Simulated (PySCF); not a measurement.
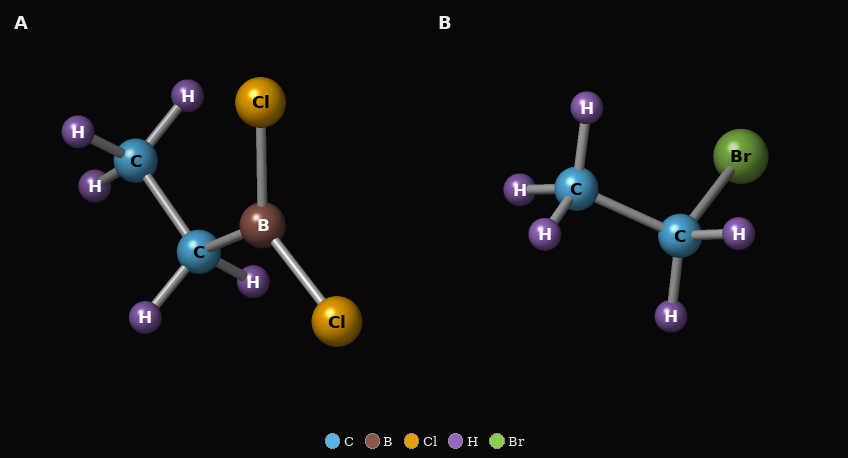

Two related species, optimised with GFN2-xTB; properties computed with PySCF 2.14.0. Both: charge 0, singlet.

What are A and B?

A is C2H5BCl2 (CCB(Cl)Cl), B is C2H5Br (CCBr).

Compare them. With CAM-B3LYP/def2-SVPD: dipole moment (D), HOMO–LUMO gap (eV), HOMO energy (Kohn–Sham orbital) (eV), lowest vertical singlet excitation (eV), mean static polarisability (bohr³).

| quantity | A | B |
| --- | --- | --- |
| dipole moment (D) | 1.34 | 2.18 |
| HOMO–LUMO gap (eV) | 10.19 | 10.00 |
| HOMO energy (Kohn–Sham orbital) (eV) | −10.27 | −9.24 |
| lowest vertical singlet excitation (eV) | 6.13 | 6.12 |
| mean static polarisability (bohr³) | 64.6 | 48.6 |

Each is one conformer, and no frequency run is at hand to confirm it as a minimum.

The geometry is semi-empirical. Around B, Br such bond lengths and angles can be off by a tenth of an ångström or more and by several degrees, and values that hang on the shape move with them.

Time and hardware: of two timed runs behind this (TDDFT CAM-B3LYP/def2-SVPD; inputs of 8 to 10 atoms), the shorter took 6.3 s of wall time and the longer 15 s, on one thread (processor not recorded).
